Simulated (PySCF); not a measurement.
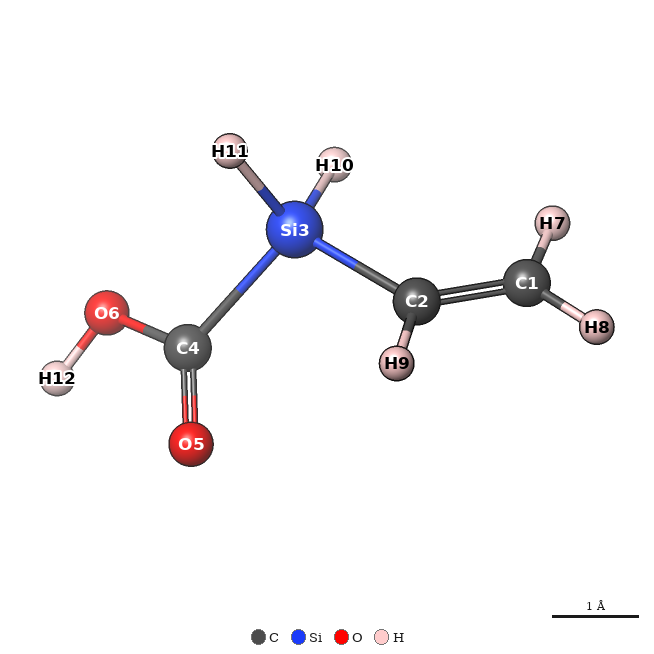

Orthographic view. Distant atoms are faded towards the background colour. The geometry was computed by an optimisation with PBE0-D3(BJ)/def2-SVP. No frequency run is at hand to confirm it as a minimum.

Write a Z-matrix (Å, degrees) in the order of the atom numbers, with these reference atoms: 2 to 1; 3 to 2, 1; 4 to 3, 2, 1; 5 to 4, 3, 2; 6 to 4, 5, 3; 7 to 1, 2, 3; 8 to 1, 7, 2; 9 to 2, 1, 8; 10 to 3, 2, 9; 11 to 3, 10, 2; 12 to 6, 4, 5.

```
C  
C    1   1.338
Si   2   1.861   1   123.8
C    3   1.931   2   107.1   1   129.9
O    4   1.204   3   123.5   2    14.6
O    4   1.341   5   122.5   3  -178.2
H    1   1.096   2   122.1   3     0.1
H    1   1.096   7   115.9   2   179.8
H    2   1.097   1   118.6   8    -0.9
H    3   1.492   2   111.0   9  -169.7
H    3   1.495  10   109.5   2   125.1
H    6   0.974   4   106.8   5    -0.1
```

Timing: the PBE0-D3(BJ)/def2-SVP geometry optimisation behind this (12 atoms in its input) took 50 s on one thread of Arm Neoverse V2, with a peak memory of 0.5 GiB. The host was shared with other jobs.
